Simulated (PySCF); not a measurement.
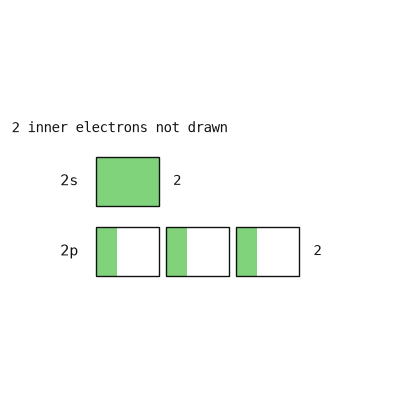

The outer shells of the nominal configuration: a box for each of the 2l + 1 orbitals, shaded by the share of the shell that is filled, with the electron count at the right.

## B⁻: atomic calculation

B⁻, configuration 1s2 2s2 2p2, multiplicity 3. Computed at this level: unrestricted r2SCAN, aug-cc-pwCVTZ, non-relativistic, point nucleus (PySCF).

### Results in brief

- outcome: converged; a filled orbital lies above zero
- total energy: −24.658536 hartree
- kinetic energy: 24.558239 hartree
- ⟨S²⟩: 2.007
- ⟨L²⟩: 2.02
- SCF iterations: 7
- hardware: 1 CPU thread, shared host
- CPU time: 0.61 s (integrals apart)

### Remarks

The highest filled orbital (2p, 1.73 eV) lies above zero. That is common for anions, where the functional's self-interaction leaves the outer electrons unbound; only the finite basis holds them, so such levels depend on it.

### The input
```python
from pyscf import gto, scf, dft, mp, cc
import basis_set_exchange as bse
mol = gto.M(atom="B 0 0 0", charge=-1, spin=2, symmetry="D2h",
            basis=gto.basis.parse(bse.get_basis("aug-cc-pwCVTZ", elements=["B"], fmt="nwchem", header=False)))
mf = dft.UKS(mol, xc="R2SCAN")
mf.irrep_nelec = {'Ag': (2, 2), 'B1u': (1, 0), 'B2u': (1, 0)}
mf.kernel()
```

The script is an equivalent of what the driver set up; the driver started from orbitals of its own, so the log can be shorter than this script's would be, and it computed the properties (radii, ⟨L²⟩, response) afterwards. It held the occupations shell by shell, which the script's counts by irreducible representation don't always enforce.

Launched within a batch (the task file carries these settings):
```bash
OMP_NUM_THREADS=1 python <driver script> TASK.json OUT
```

### Log (extracts)
```
damping factor = 0
level_shift factor = 0
DIIS = <class 'pyscf.scf.diis.CDIIS'>
diis_start_cycle = 1
diis_space = 10
diis_damp = 0
SCF conv_tol = 1e-09
SCF conv_tol_grad = None
number electrons alpha = 4  beta = 2
XC functionals = R2SCAN
    J. W. Furness, A. D. Kaplan, J. Ning, J. P. Perdew, and J. Sun.,  J. Phys. Chem. Lett. 11, 8208-8215 (2020)
    J. W. Furness, A. D. Kaplan, J. Ning, J. P. Perdew, and J. Sun.,  J. Phys. Chem. Lett. 11, 9248-9248 (2020)
    J. W. Furness, A. D. Kaplan, J. Ning, J. P. Perdew, and J. Sun.,  J. Phys. Chem. Lett. 11, 8208-8215 (2020)
    J. W. Furness, A. D. Kaplan, J. Ning, J. P. Perdew, and J. Sun.,  J. Phys. Chem. Lett. 11, 9248-9248 (2020)
cycle= 1 E= -24.6583892090106  delta_E= -0.00463  |g|= 0.0105  |ddm|= 0.229
cycle= 2 E= -24.6585260045334  delta_E= -0.000137  |g|= 0.00257  |ddm|= 0.0383
cycle= 3 E= -24.6585319249427  delta_E= -5.92e-06  |g|= 0.00166  |ddm|= 0.0173
cycle= 4 E= -24.6585354640823  delta_E= -3.54e-06  |g|= 0.000756  |ddm|= 0.00916
cycle= 5 E= -24.6585362862809  delta_E= -8.22e-07  |g|= 4.95e-05  |ddm|= 0.00313
cycle= 6 E= -24.6585362914806  delta_E= -5.2e-09  |g|= 8.42e-06  |ddm|= 0.000311
cycle= 7 E= -24.6585362916495  delta_E= -1.69e-10  |g|= 1.22e-06  |ddm|= 6.87e-05
converged SCF energy = -24.6585362916495  <S^2> = 2.0071617  2S+1 = 3.0047707
```

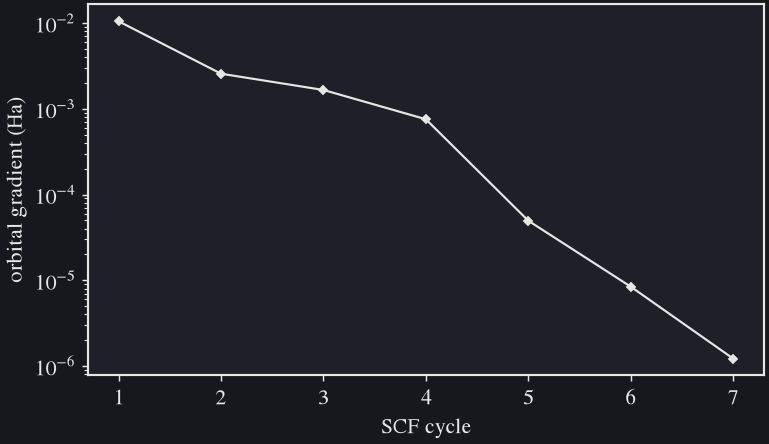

Convergence: orbital gradient against the SCF cycle. The residual falls at every step. It goes from 0.011 to 1.2×10⁻⁶ in 7 steps.

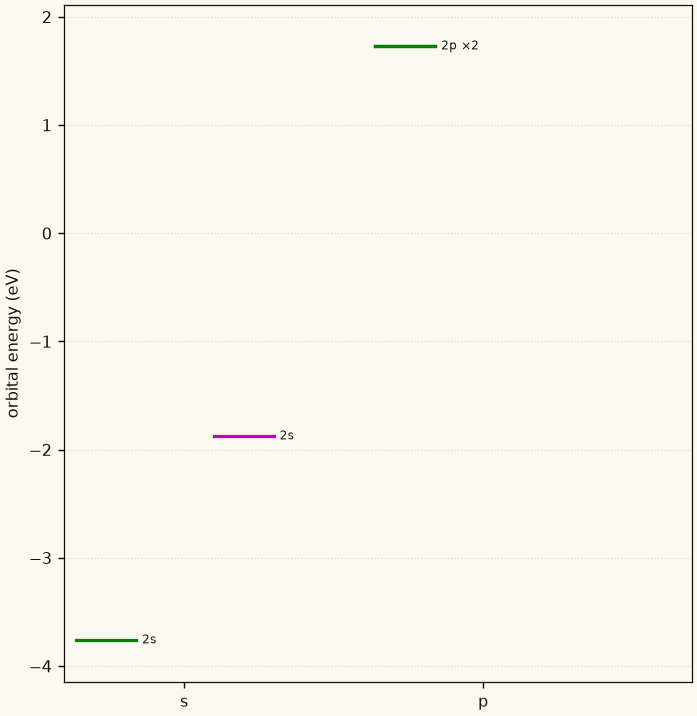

Orbital energies of the mean field, from the top down to −3.76 eV, by angular momentum, α spin at the left of each column and β at the right; ×n counts the orbitals under one label. The highest filled orbital is 2p α at 1.73 eV, the lowest empty one p α at 2.60 eV. A filled level above zero isn't a property of the atom (see the remarks).
